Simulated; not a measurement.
# Molecular dynamics, with input and output: AlPH6O (part 1 of 3)

AlPH6O, computed with RKS B3LYP/def2-SVP.

It belongs to a series of runs on one base structure; here: dynamics from the highest image of the converged band. Figures and captions count atoms from 1; the log counts them from 0 in places.

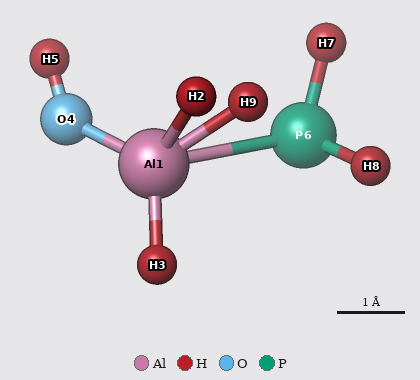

Figure 1. The input geometry (ball-and-stick view, seen at a tilt; atoms are numbered from 1 in the order of the input). Sticks mark near contacts. Bond lengths as drawn: Al–H 1.57 to 1.74 Å, Al–O 1.70 Å, Al–P 2.54 Å, H–O 0.96 Å and H–P 1.42 to 1.43 Å.

Input:
```yaml
crystal:
  periodic: [false, false, false]
  atoms:
    - { symbol: Al, position_ang: [-0.064476, 0.141281, 0.033734] }
    - { symbol: H, position_ang: [-0.282407, -0.164687, 1.712942] }
    - { symbol: H, position_ang: [1.453436, 0.109342, -0.350678] }
    - { symbol: O, position_ang: [-1.275415, -0.506849, -0.970561] }
    - { symbol: H, position_ang: [-2.202541, -0.701564, -0.821796] }
    - { symbol: P, position_ang: [-0.509944, 2.550042, 0.691587] }
    - { symbol: H, position_ang: [-1.626832, 2.630876, 1.573919] }
    - { symbol: H, position_ang: [0.479204, 2.901167, 1.655291] }
    - { symbol: H, position_ang: [-0.420725, 0.934095, 1.542063] }
basis:
  gaussian: { orbitals: def2-SVP }
hamiltonian:
  xc: b3lyp
md:
  timestep: 0.5
  n_steps: 200
  ensemble: nve
  temperature: 100.0
  initial_velocities: maxwell_boltzmann
  seed: 11490
```

Hardware: 1 thread of Intel Xeon (Granite Rapids), 32 GiB of memory available, shared host.

Command:
```bash
dft run input.yaml --threads 1 --pin off --max-ram 2048MiB --backend cpu --events-out ev --progress --plain --runs-dir out
```

Log:
```
Engine: dft, x86_64-unknown-linux-gnu
Functional definition: B3LYP
  parameter a0 = 0.2
  parameter ax = 0.72
  parameter ac = 0.81
  exchange = (1 - a0 - ax)*slater_x + ax*b88_x + a0*exact_x
  correlation = (1 - ac)*vwn_rpa_c + ac*lyp_c
816 factors; integrals over basis functions are off by at most 3.9e-4 eV
mean field evaluation 1: about -18019.2558 eV, gradient 5.5e1 eV
mean field evaluation 2: about -17998.0422 eV, gradient 1.1e2 eV
mean field evaluation 4: about -18024.6609 eV, gradient 2.6e0 eV
mean field evaluation 8: about -18024.6835 eV, gradient 6.2e-2 eV
mean field -18024.68350107 eV, -662.3949010951 hartree, gradient 6.0e-5 eV, S^2 0.000000; 0 other end points of the search recorded, 0 dependent functions left out
the calculation of the forces begins
reference -18024.68374902 eV, -662.3949102072 hartree; 21, 21 occupied and 59, 59 virtual orbitals, 816 factors
md step     0: t =     0.00 fs  T =   100.0 K  F+E_penalty+E_count = -18024.68350107 eV  E_kin = 0.090482 eV  conserved = -18024.59301907 eV  (23 SCF iters)
these checks for a lower state are left out or cut short: starts, cluster_reference, orbital_swaps, neighbouring_geometries, increment
816 factors; integrals over basis functions are off by at most 4.0e-4 eV
mean field evaluation 16: about -18024.6791 eV, gradient 1.3e-3 eV
mean field -18024.67955189 eV, -662.3947559655 hartree, gradient 3.1e-5 eV, S^2 0.000000; 0 other end points of the search recorded, 0 dependent functions left out
the calculation of the forces begins
reference -18024.67980016 eV, -662.3947650892 hartree; 21, 21 occupied and 59, 59 virtual orbitals, 816 factors
md step     1: t =     0.50 fs  T =    95.8 K  F+E_penalty+E_count = -18024.67955189 eV  E_kin = 0.086695 eV  conserved = -18024.59285642 eV  (24 SCF iters)
[... from here on the SCF iterations and repeated set-up lines of each step are left out, up to the last step ...]
md step     2: t =     1.00 fs  T =    85.7 K  F+E_penalty+E_count = -18024.67008419 eV  E_kin = 0.077522 eV  conserved = -18024.59256228 eV  (24 SCF iters)
md step     3: t =     1.50 fs  T =    74.4 K  F+E_penalty+E_count = -18024.65956115 eV  E_kin = 0.067282 eV  conserved = -18024.59227940 eV  (25 SCF iters)
md step     4: t =     2.00 fs  T =    66.6 K  F+E_penalty+E_count = -18024.65237733 eV  E_kin = 0.060264 eV  conserved = -18024.59211285 eV  (22 SCF iters)
md step     5: t =     2.50 fs  T =    65.3 K  F+E_penalty+E_count = -18024.65115412 eV  E_kin = 0.059041 eV  conserved = -18024.59211263 eV  (22 SCF iters)
md step     6: t =     3.00 fs  T =    70.3 K  F+E_penalty+E_count = -18024.65590324 eV  E_kin = 0.063629 eV  conserved = -18024.59227450 eV  (25 SCF iters)
md step     7: t =     3.50 fs  T =    79.1 K  F+E_penalty+E_count = -18024.66410056 eV  E_kin = 0.071561 eV  conserved = -18024.59253913 eV  (24 SCF iters)
md step     8: t =     4.00 fs  T =    87.2 K  F+E_penalty+E_count = -18024.67167258 eV  E_kin = 0.078879 eV  conserved = -18024.59279346 eV  (24 SCF iters)
md step     9: t =     4.50 fs  T =    90.5 K  F+E_penalty+E_count = -18024.67481871 eV  E_kin = 0.081924 eV  conserved = -18024.59289497 eV  (24 SCF iters)
md step    10: t =     5.00 fs  T =    87.8 K  F+E_penalty+E_count = -18024.67220982 eV  E_kin = 0.079467 eV  conserved = -18024.59274249 eV  (24 SCF iters)
md step    11: t =     5.50 fs  T =    81.8 K  F+E_penalty+E_count = -18024.66643062 eV  E_kin = 0.074054 eV  conserved = -18024.59237636 eV  (24 SCF iters)
md step    12: t =     6.00 fs  T =    78.7 K  F+E_penalty+E_count = -18024.66321826 eV  E_kin = 0.071206 eV  conserved = -18024.59201215 eV  (24 SCF iters)
md step    13: t =     6.50 fs  T =    84.3 K  F+E_penalty+E_count = -18024.66814884 eV  E_kin = 0.076241 eV  conserved = -18024.59190822 eV  (25 SCF iters)
md step    14: t =     7.00 fs  T =   100.2 K  F+E_penalty+E_count = -18024.68280928 eV  E_kin = 0.090668 eV  conserved = -18024.59214178 eV  (23 SCF iters)
md step    15: t =     7.50 fs  T =   122.8 K  F+E_penalty+E_count = -18024.70367014 eV  E_kin = 0.111135 eV  conserved = -18024.59253505 eV  (23 SCF iters)
md step    16: t =     8.00 fs  T =   145.8 K  F+E_penalty+E_count = -18024.72470303 eV  E_kin = 0.131883 eV  conserved = -18024.59282028 eV  (23 SCF iters)
md step    17: t =     8.50 fs  T =   164.2 K  F+E_penalty+E_count = -18024.74139532 eV  E_kin = 0.148544 eV  conserved = -18024.59285179 eV  (24 SCF iters)
md step    18: t =     9.00 fs  T =   177.3 K  F+E_penalty+E_count = -18024.75307417 eV  E_kin = 0.160411 eV  conserved = -18024.59266277 eV  (24 SCF iters)
md step    19: t =     9.50 fs  T =   188.1 K  F+E_penalty+E_count = -18024.76254958 eV  E_kin = 0.170160 eV  conserved = -18024.59238933 eV  (24 SCF iters)
md step    20: t =    10.00 fs  T =   201.1 K  F+E_penalty+E_count = -18024.77409864 eV  E_kin = 0.181924 eV  conserved = -18024.59217464 eV  (24 SCF iters)
md step    21: t =    10.50 fs  T =   220.1 K  F+E_penalty+E_count = -18024.79122645 eV  E_kin = 0.199108 eV  conserved = -18024.59211857 eV  (24 SCF iters)
md step    22: t =    11.00 fs  T =   246.2 K  F+E_penalty+E_count = -18024.81505562 eV  E_kin = 0.222791 eV  conserved = -18024.59226467 eV  (24 SCF iters)
md step    23: t =    11.50 fs  T =   277.4 K  F+E_penalty+E_count = -18024.84362422 eV  E_kin = 0.251027 eV  conserved = -18024.59259730 eV  (24 SCF iters)
md step    24: t =    12.00 fs  T =   308.5 K  F+E_penalty+E_count = -18024.87216363 eV  E_kin = 0.279126 eV  conserved = -18024.59303786 eV  (24 SCF iters)
md step    25: t =    12.50 fs  T =   332.6 K  F+E_penalty+E_count = -18024.89441159 eV  E_kin = 0.300970 eV  conserved = -18024.59344119 eV  (24 SCF iters)
md step    26: t =    13.00 fs  T =   344.0 K  F+E_penalty+E_count = -18024.90491665 eV  E_kin = 0.311290 eV  conserved = -18024.59362684 eV  (23 SCF iters)
md step    27: t =    13.50 fs  T =   340.8 K  F+E_penalty+E_count = -18024.90178248 eV  E_kin = 0.308320 eV  conserved = -18024.59346226 eV  (24 SCF iters)
md step    28: t =    14.00 fs  T =   326.6 K  F+E_penalty+E_count = -18024.88852775 eV  E_kin = 0.295553 eV  conserved = -18024.59297511 eV  (23 SCF iters)
md step    29: t =    14.50 fs  T =   310.6 K  F+E_penalty+E_count = -18024.87344561 eV  E_kin = 0.281056 eV  conserved = -18024.59238917 eV  (23 SCF iters)
md step    30: t =    15.00 fs  T =   302.9 K  F+E_penalty+E_count = -18024.86609759 eV  E_kin = 0.274106 eV  conserved = -18024.59199118 eV  (23 SCF iters)
md step    31: t =    15.50 fs  T =   310.6 K  F+E_penalty+E_count = -18024.87298277 eV  E_kin = 0.281060 eV  conserved = -18024.59192261 eV  (23 SCF iters)
md step    32: t =    16.00 fs  T =   335.2 K  F+E_penalty+E_count = -18024.89538575 eV  E_kin = 0.303271 eV  conserved = -18024.59211500 eV  (23 SCF iters)
md step    33: t =    16.50 fs  T =   373.5 K  F+E_penalty+E_count = -18024.93035632 eV  E_kin = 0.337944 eV  conserved = -18024.59241208 eV  (23 SCF iters)
md step    34: t =    17.00 fs  T =   420.4 K  F+E_penalty+E_count = -18024.97312349 eV  E_kin = 0.380426 eV  conserved = -18024.59269743 eV  (22 SCF iters)
md step    35: t =    17.50 fs  T =   470.9 K  F+E_penalty+E_count = -18025.01899971 eV  E_kin = 0.426079 eV  conserved = -18024.59292027 eV  (23 SCF iters)
md step    36: t =    18.00 fs  T =   520.7 K  F+E_penalty+E_count = -18025.06425235 eV  E_kin = 0.471184 eV  conserved = -18024.59306787 eV  (23 SCF iters)
md step    37: t =    18.50 fs  T =   567.1 K  F+E_penalty+E_count = -18025.10630025 eV  E_kin = 0.513151 eV  conserved = -18024.59314890 eV  (23 SCF iters)
md step    38: t =    19.00 fs  T =   608.2 K  F+E_penalty+E_count = -18025.14352693 eV  E_kin = 0.550334 eV  conserved = -18024.59319306 eV  (23 SCF iters)
md step    39: t =    19.50 fs  T =   642.7 K  F+E_penalty+E_count = -18025.17480853 eV  E_kin = 0.581569 eV  conserved = -18024.59323921 eV  (23 SCF iters)
md step    40: t =    20.00 fs  T =   669.4 K  F+E_penalty+E_count = -18025.19896249 eV  E_kin = 0.605653 eV  conserved = -18024.59330958 eV  (24 SCF iters)
md step    41: t =    20.50 fs  T =   686.5 K  F+E_penalty+E_count = -18025.21450265 eV  E_kin = 0.621121 eV  conserved = -18024.59338141 eV  (23 SCF iters)
md step    42: t =    21.00 fs  T =   692.6 K  F+E_penalty+E_count = -18025.22009503 eV  E_kin = 0.626718 eV  conserved = -18024.59337729 eV  (23 SCF iters)
md step    43: t =    21.50 fs  T =   688.1 K  F+E_penalty+E_count = -18025.21580571 eV  E_kin = 0.622610 eV  conserved = -18024.59319593 eV  (23 SCF iters)
md step    44: t =    22.00 fs  T =   676.2 K  F+E_penalty+E_count = -18025.20459672 eV  E_kin = 0.611801 eV  conserved = -18024.59279611 eV  (23 SCF iters)
md step    45: t =    22.50 fs  T =   663.7 K  F+E_penalty+E_count = -18025.19280019 eV  E_kin = 0.600514 eV  conserved = -18024.59228576 eV  (23 SCF iters)
md step    46: t =    23.00 fs  T =   659.2 K  F+E_penalty+E_count = -18025.18832933 eV  E_kin = 0.596419 eV  conserved = -18024.59190984 eV  (23 SCF iters)
md step    47: t =    23.50 fs  T =   668.7 K  F+E_penalty+E_count = -18025.19695128 eV  E_kin = 0.605071 eV  conserved = -18024.59188043 eV  (23 SCF iters)
md step    48: t =    24.00 fs  T =   692.9 K  F+E_penalty+E_count = -18025.21915706 eV  E_kin = 0.626971 eV  conserved = -18024.59218629 eV  (23 SCF iters)
md step    49: t =    24.50 fs  T =   726.9 K  F+E_penalty+E_count = -18025.25031648 eV  E_kin = 0.657713 eV  conserved = -18024.59260375 eV  (23 SCF iters)
md step    50: t =    25.00 fs  T =   763.8 K  F+E_penalty+E_count = -18025.28397255 eV  E_kin = 0.691078 eV  conserved = -18024.59289494 eV  (23 SCF iters)
md step    51: t =    25.50 fs  T =   798.5 K  F+E_penalty+E_count = -18025.31544958 eV  E_kin = 0.722477 eV  conserved = -18024.59297278 eV  (23 SCF iters)
md step    52: t =    26.00 fs  T =   829.3 K  F+E_penalty+E_count = -18025.34331059 eV  E_kin = 0.750405 eV  conserved = -18024.59290575 eV  (23 SCF iters)
md step    53: t =    26.50 fs  T =   857.2 K  F+E_penalty+E_count = -18025.36845616 eV  E_kin = 0.775630 eV  conserved = -18024.59282571 eV  (23 SCF iters)
md step    54: t =    27.00 fs  T =   883.4 K  F+E_penalty+E_count = -18025.39215581 eV  E_kin = 0.799312 eV  conserved = -18024.59284382 eV  (23 SCF iters)
md step    55: t =    27.50 fs  T =   907.7 K  F+E_penalty+E_count = -18025.41431180 eV  E_kin = 0.821303 eV  conserved = -18024.59300888 eV  (23 SCF iters)
md step    56: t =    28.00 fs  T =   927.6 K  F+E_penalty+E_count = -18025.43265122 eV  E_kin = 0.839351 eV  conserved = -18024.59330020 eV  (23 SCF iters)
md step    57: t =    28.50 fs  T =   938.8 K  F+E_penalty+E_count = -18025.44304284 eV  E_kin = 0.849417 eV  conserved = -18024.59362627 eV  (23 SCF iters)
md step    58: t =    29.00 fs  T =   936.2 K  F+E_penalty+E_count = -18025.44092210 eV  E_kin = 0.847084 eV  conserved = -18024.59383850 eV  (23 SCF iters)
md step    59: t =    29.50 fs  T =   917.1 K  F+E_penalty+E_count = -18025.42358507 eV  E_kin = 0.829815 eV  conserved = -18024.59376968 eV  (23 SCF iters)
md step    60: t =    30.00 fs  T =   883.5 K  F+E_penalty+E_count = -18025.39270288 eV  E_kin = 0.799388 eV  conserved = -18024.59331460 eV  (23 SCF iters)
md step    61: t =    30.50 fs  T =   843.5 K  F+E_penalty+E_count = -18025.35579149 eV  E_kin = 0.763253 eV  conserved = -18024.59253853 eV  (23 SCF iters)
md step    62: t =    31.00 fs  T =   810.5 K  F+E_penalty+E_count = -18025.32504576 eV  E_kin = 0.733312 eV  conserved = -18024.59173399 eV  (23 SCF iters)
md step    63: t =    31.50 fs  T =   797.4 K  F+E_penalty+E_count = -18025.31281935 eV  E_kin = 0.721502 eV  conserved = -18024.59131718 eV  (23 SCF iters)
md step    64: t =    32.00 fs  T =   811.1 K  F+E_penalty+E_count = -18025.32541716 eV  E_kin = 0.733858 eV  conserved = -18024.59155886 eV  (22 SCF iters)
md step    65: t =    32.50 fs  T =   847.4 K  F+E_penalty+E_count = -18025.35913122 eV  E_kin = 0.766770 eV  conserved = -18024.59236134 eV  (22 SCF iters)
md step    66: t =    33.00 fs  T =   893.4 K  F+E_penalty+E_count = -18025.40168202 eV  E_kin = 0.808364 eV  conserved = -18024.59331847 eV  (23 SCF iters)
md step    67: t =    33.50 fs  T =   933.0 K  F+E_penalty+E_count = -18025.43821353 eV  E_kin = 0.844205 eV  conserved = -18024.59400807 eV  (22 SCF iters)
md step    68: t =    34.00 fs  T =   954.3 K  F+E_penalty+E_count = -18025.45767953 eV  E_kin = 0.863449 eV  conserved = -18024.59423018 eV  (23 SCF iters)
md step    69: t =    34.50 fs  T =   952.7 K  F+E_penalty+E_count = -18025.45606495 eV  E_kin = 0.862033 eV  conserved = -18024.59403238 eV  (23 SCF iters)
md step    70: t =    35.00 fs  T =   930.9 K  F+E_penalty+E_count = -18025.43588751 eV  E_kin = 0.842294 eV  conserved = -18024.59359380 eV  (23 SCF iters)
md step    71: t =    35.50 fs  T =   895.7 K  F+E_penalty+E_count = -18025.40357655 eV  E_kin = 0.810473 eV  conserved = -18024.59310404 eV  (23 SCF iters)
md step    72: t =    36.00 fs  T =   855.2 K  F+E_penalty+E_count = -18025.36654153 eV  E_kin = 0.773840 eV  conserved = -18024.59270143 eV  (23 SCF iters)
md step    73: t =    36.50 fs  T =   816.2 K  F+E_penalty+E_count = -18025.33095828 eV  E_kin = 0.738500 eV  conserved = -18024.59245783 eV  (23 SCF iters)
md step    74: t =    37.00 fs  T =   782.7 K  F+E_penalty+E_count = -18025.30058455 eV  E_kin = 0.708202 eV  conserved = -18024.59238268 eV  (23 SCF iters)
md step    75: t =    37.50 fs  T =   756.1 K  F+E_penalty+E_count = -18025.27658813 eV  E_kin = 0.684160 eV  conserved = -18024.59242863 eV  (23 SCF iters)
md step    76: t =    38.00 fs  T =   735.8 K  F+E_penalty+E_count = -18025.25830169 eV  E_kin = 0.665802 eV  conserved = -18024.59249954 eV  (23 SCF iters)
md step    77: t =    38.50 fs  T =   720.9 K  F+E_penalty+E_count = -18025.24473148 eV  E_kin = 0.652252 eV  conserved = -18024.59247965 eV  (22 SCF iters)
md step    78: t =    39.00 fs  T =   711.8 K  F+E_penalty+E_count = -18025.23631294 eV  E_kin = 0.644014 eV  conserved = -18024.59229852 eV  (23 SCF iters)
md step    79: t =    39.50 fs  T =   711.6 K  F+E_penalty+E_count = -18025.23589076 eV  E_kin = 0.643879 eV  conserved = -18024.59201196 eV  (23 SCF iters)
md step    80: t =    40.00 fs  T =   725.0 K  F+E_penalty+E_count = -18025.24777160 eV  E_kin = 0.655955 eV  conserved = -18024.59181642 eV  (23 SCF iters)
md step    81: t =    40.50 fs  T =   754.7 K  F+E_penalty+E_count = -18025.27475550 eV  E_kin = 0.682829 eV  conserved = -18024.59192683 eV  (23 SCF iters)
md step    82: t =    41.00 fs  T =   798.6 K  F+E_penalty+E_count = -18025.31499863 eV  E_kin = 0.722607 eV  conserved = -18024.59239194 eV  (24 SCF iters)
md step    83: t =    41.50 fs  T =   849.1 K  F+E_penalty+E_count = -18025.36134249 eV  E_kin = 0.768301 eV  conserved = -18024.59304116 eV  (23 SCF iters)
md step    84: t =    42.00 fs  T =   895.5 K  F+E_penalty+E_count = -18025.40386387 eV  E_kin = 0.810245 eV  conserved = -18024.59361902 eV  (23 SCF iters)
md step    85: t =    42.50 fs  T =   928.1 K  F+E_penalty+E_count = -18025.43372839 eV  E_kin = 0.839773 eV  conserved = -18024.59395528 eV  (23 SCF iters)
md step    86: t =    43.00 fs  T =   941.5 K  F+E_penalty+E_count = -18025.44589765 eV  E_kin = 0.851892 eV  conserved = -18024.59400604 eV  (22 SCF iters)
md step    87: t =    43.50 fs  T =   935.1 K  F+E_penalty+E_count = -18025.43991479 eV  E_kin = 0.846114 eV  conserved = -18024.59380054 eV  (22 SCF iters)
md step    88: t =    44.00 fs  T =   913.0 K  F+E_penalty+E_count = -18025.41946755 eV  E_kin = 0.826082 eV  conserved = -18024.59338544 eV  (23 SCF iters)
md step    89: t =    44.50 fs  T =   882.7 K  F+E_penalty+E_count = -18025.39153906 eV  E_kin = 0.798715 eV  conserved = -18024.59282455 eV  (23 SCF iters)
```

The B3LYP/def2-SVP dynamics run behind this (9 atoms in its input) took 4.6 min of wall time on one thread of Intel Xeon 6975P-C (Granite Rapids). The machine was shared, so the time is rough. The program was a development build.
